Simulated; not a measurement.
```yaml
crystal:
  periodic: [false, false, false]
  atoms:
    - {symbol: Si, position_ang: [0.394870, 1.483287, 0.324884]}
    - {symbol: O, position_ang: [-0.510467, 0.116931, 0.225562]}
    - {symbol: Si, position_ang: [-0.570587, -1.411379, -0.307862]}
    - {symbol: Cl, position_ang: [1.251494, -2.321216, -0.052125]}
    - {symbol: H, position_ang: [0.921003, 1.867265, -1.073899]}
    - {symbol: H, position_ang: [1.542503, 1.266161, 1.238006]}
    - {symbol: H, position_ang: [-0.478439, 2.561939, 0.842078]}
    - {symbol: H, position_ang: [-1.567323, -2.152847, 0.489307]}
    - {symbol: H, position_ang: [-0.873935, -1.441110, -1.754769]}
basis:
  gaussian: {orbitals: def2-TZVPP}
hamiltonian: {xc: r2scan, dispersion: d4}
```

Geometry: relaxed with PBE0-D4/def2-TZVP with one coordinate held away from its value at the minimum.

Work out the structure from the coordinates.

It has 9 atoms: 1 chlorine, 5 hydrogen, 1 oxygen and 2 silicon (ClH₅OSi₂). As SMILES it reads `[SiH3]O[SiH2]Cl`. It has no ring. Among its groups: Si–H bond, Si–O bond. Coordination: 2 Si tetrahedral; 1 O bent.

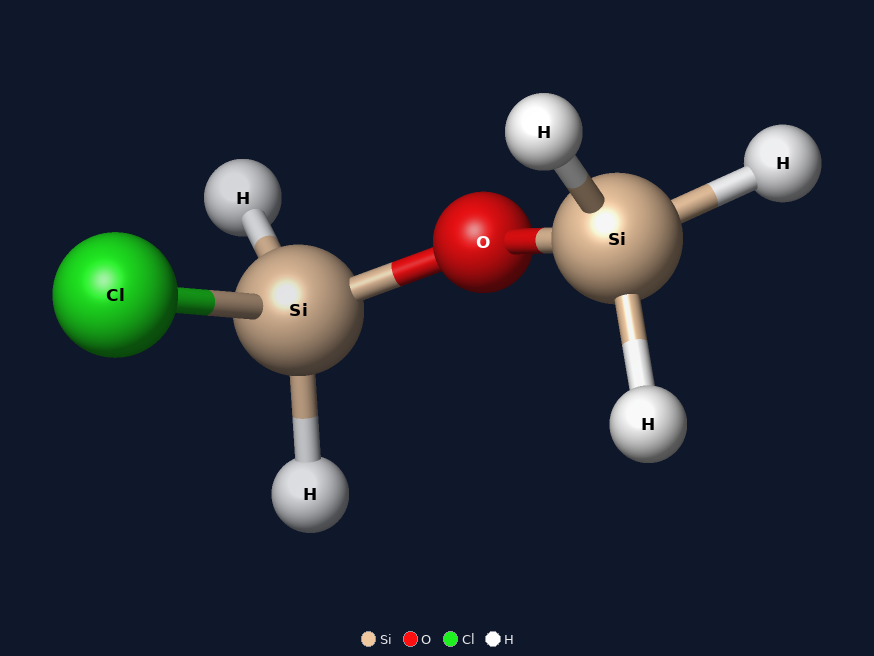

Simulated data, not a measurement (program: the program).

Cost: the run behind this (9 atoms in its input) needed 1.7 s (wall time) on 4 threads (processor not recorded). The program was a development build.
